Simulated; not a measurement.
# Ca3Sn2N: a trial structure relaxed

Where does this trial cell of Ca3Sn2N go when cell and atoms are let free?

Method: DFT PBE, scalar-relativistic, plane waves, PAW.

1 further run of the same task is left out (it didn't finish).

### 1 The system as given

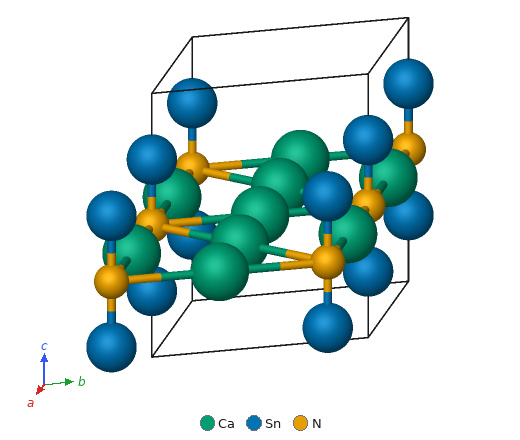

The starting structure, seen slightly off an axis (calcium teal, tin blue, nitrogen amber). 2×1×1 cells are drawn. Atoms on the faces are drawn again on the opposite ones.

Structure file:

```cif
data_structure
_symmetry_space_group_name_H-M 'P6/mmm'
_symmetry_Int_Tables_number 191
_cell_length_a 5.3040
_cell_length_b 5.3040
_cell_length_c 6.2802
_cell_angle_alpha 90.000
_cell_angle_beta 90.000
_cell_angle_gamma 120.000
_cell_volume 153.01
loop_
_atom_site_label
_atom_site_type_symbol
_atom_site_symmetry_multiplicity
_atom_site_Wyckoff_symbol
_atom_site_fract_x
_atom_site_fract_y
_atom_site_fract_z
_atom_site_occupancy
Ca1 Ca 3 g 0.50000 0.00000 0.50000 1
Sn1 Sn 2 e 0.00000 0.00000 0.74899 1
N1 N 1 b 0.00000 0.00000 0.50000 1
```

The cell is invented: random cell by space group and Wyckoff sites (P6/mmm, No. 191). The dimensions are guesses.

### 2 Probe: one point on a coarse mesh

input.yaml reads:

```yaml
crystal:
  lattice:
    - [5.30398328, 0.0, 0.0]
    - [-2.65199164, 4.59338426, 0.0]
    - [0.0, 0.0, 6.28021154]
  atoms:
    - { symbol: Ca, position: [0.5, 0.0, 0.5] }
    - { symbol: Ca, position: [0.0, 0.5, 0.5] }
    - { symbol: Ca, position: [0.5, 0.5, 0.5] }
    - { symbol: Sn, position: [0.0, 0.0, 0.74898798] }
    - { symbol: Sn, position: [0.0, 0.0, 0.25101202] }
    - { symbol: "N", position: [0.0, 0.0, 0.5] }
basis:
  ecutwfc: 420
kpoints:
  mp_grid: { grid: [6, 6, 4] }
hamiltonian:
  xc: pbe
scf:
  occupations: { method: gaussian, width: 0.1 }
  lower_state_search: "off"
output:
  forces: true
  stress: true
  eigenvalues: true
```

Command:

```console
dft run input.yaml --threads 1 --pin off --max-ram 2560MiB --backend cpu --events-out ev --progress --plain --runs-dir out
```

The program printed, shortened:

```text
[...]
SCF converged after 9 iterations
Free energy (F): -17866.613951 eV
[...]
E sigma→0 (E₀):  -17866.600498 eV
Entropy (-TS):   -0.026906 eV (-4.484 meV/atom)
Fermi energy:    8.076835 eV
[...]
--- Forces (eV/Å), atoms counted from 1 ---
  atom   1  Ca    -0.00000000     0.00000000     0.00000000
  atom   2  Ca     0.00000000     0.00000000     0.00000000
  atom   3  Ca     0.00000000     0.00000000     0.00000000
  atom   4  Sn     0.00000000     0.00000000    29.48966298
  atom   5  Sn     0.00000000     0.00000000   -29.48966298
  atom   6  N      0.00000000    -0.00000000     0.00000000
[...]
--- Stress (GPa, compression-positive) ---
       16.365613       0.000000       0.000000
        0.000000      16.365613       0.000000
        0.000000       0.000000     102.786523
  P = ⅓ Tr σ = 45.1726 GPa (451.726 kbar)
--- Band table (eV; the first three rows and the last of 21) ---
[...]
```

It took 9.6 s on 1 thread of Arm Neoverse V1, shared host; peak memory 0.42 GiB.

From the probe: pressure 45.2 GPa, largest force 29.49 eV/Å, gap on this mesh none (metal). A guess like this is first relaxed loosely on the coarse mesh.

(Part 1 of 3 ends here.)
